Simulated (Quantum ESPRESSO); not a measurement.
# Band gap under strain: tetragonal SnO monolayer

Runs of a tetragonal SnO monolayer, by vdW-DF-cx in Quantum ESPRESSO; each point is a run of its own. Spin–orbit coupling is left out.

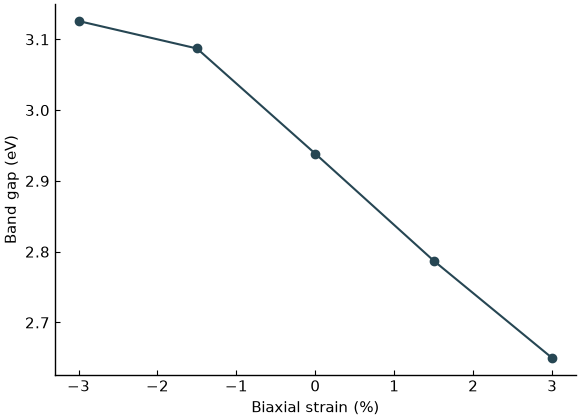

The gap is 2.94 eV in the starting cell, from which the strain counts, 3.13 eV at −3 % and 2.65 eV at +3 %. Among these cells the one at −1.5 % has the lowest energy, so the starting cell isn't quite the equilibrium of this functional. The gaps are taken between the mesh's k-points, so a finer mesh can make them a little smaller.

| Biaxial strain (%) | Band gap (eV) |
| --- | --- |
| −3 | 3.13 |
| −1.5 | 3.09 |
| 0 | 2.94 |
| 1.5 | 2.79 |
| 3 | 2.65 |

Values given without a source come from calculations.

Run time: 12 min on 2 MPI ranks of Arm Neoverse V2, shared host (Quantum ESPRESSO, whole script of 5 runs, vdW-DF-cx, SnO, k-mesh 12×12×1, cutoff 40 Ry).

[This study's Quantum ESPRESSO runs used version 7.5.]
